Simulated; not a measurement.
# Work function of Sr/Mo(100)

A slab of Sr/Mo(100) between vacuum on both sides (PBE, 5 × 5 k-points in the plane). The curve is the electrostatic potential energy of an electron, averaged over planes parallel to the surface; zero is the Fermi level.

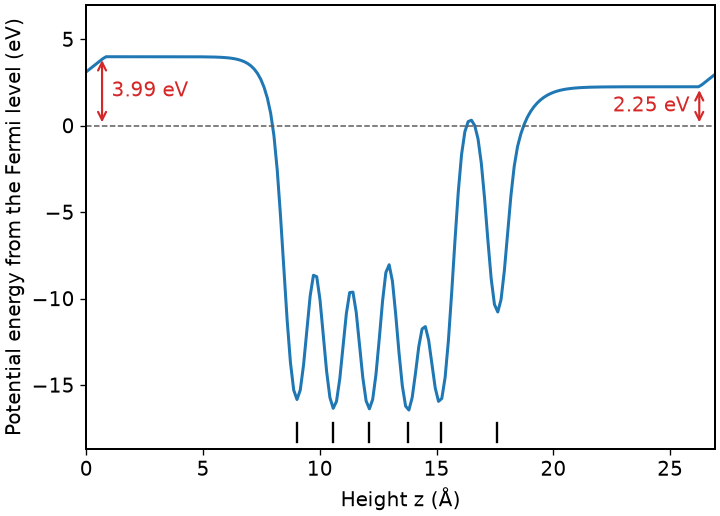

Away from the slab the potential is flat, and its height above the Fermi level is the work function: 2.25 eV on the upper face and 3.99 eV on the lower one. The difference of 1.74 eV is the step that the slab's dipole makes between its two sides. The kink at the cell's edge is the counter-step of the dipole correction. The ticks at the foot mark the six atomic layers, the adsorbate among them, 8.6 Å from the first to the last. There is one Sr atom to 19.8 Å² of surface. Sr sits on the upper face alone, in hollows; whether it would rather sit elsewhere isn't told here. The lower face is bare. Near the atoms the curve depends on how their cores are smoothed; only its flat parts count here. With so few layers the work function can still change by about a tenth of an eV as the slab grows.

Values given without a source come from calculations.

The run (relaxation of atoms and DOS, PBE, SrMo10, 22 atoms, k-mesh 5×5×1, cutoff 420 eV) took 4.6 min on 4 threads of Arm Neoverse V2, shared host.
